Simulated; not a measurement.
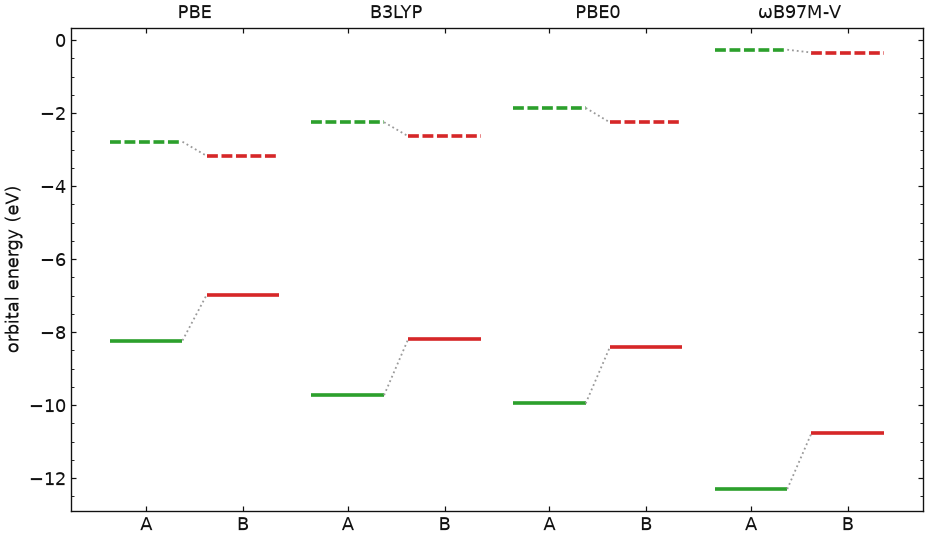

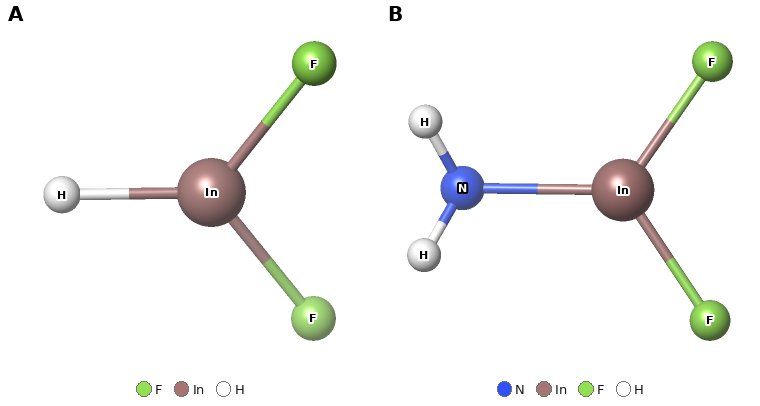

One change: A, InHF₂ (SMILES [F][InH][F]), becomes B, InNH₂F₂ (SMILES [NH2][In]([F])[F]). H on In is replaced by NH₂. HOMO (solid) and LUMO (dashed) computed in def2-TZVPP at PBE0-D4/def2-TZVP geometries, both minima by their frequencies, gas phase.

Question: What does the change do to HOMO and LUMO?

Answer: PBE: the HOMO rises by 1.25 eV, the LUMO falls by 0.39 eV, and the separation goes from 5.44 to 3.80 eV. B3LYP: the HOMO rises by 1.54 eV, the LUMO falls by 0.39 eV, and the separation goes from 7.48 to 5.55 eV. PBE0: the HOMO rises by 1.54 eV, the LUMO falls by 0.40 eV, and the separation goes from 8.10 to 6.16 eV. ωB97M-V: the HOMO rises by 1.53 eV, the LUMO falls by 0.08 eV, and the separation goes from 12.03 to 10.43 eV.

Question: Do the functionals agree on the effect?

Answer: They agree on the direction for both levels; the HOMO shift lies between 1.25 and 1.54 eV and the LUMO shift between −0.40 and −0.08 eV, while the separations themselves differ by up to 6.6 eV between functionals.

Known limits of this run: core potentials past krypton; spin-orbit coupling is left out, and with In it can shift these values.
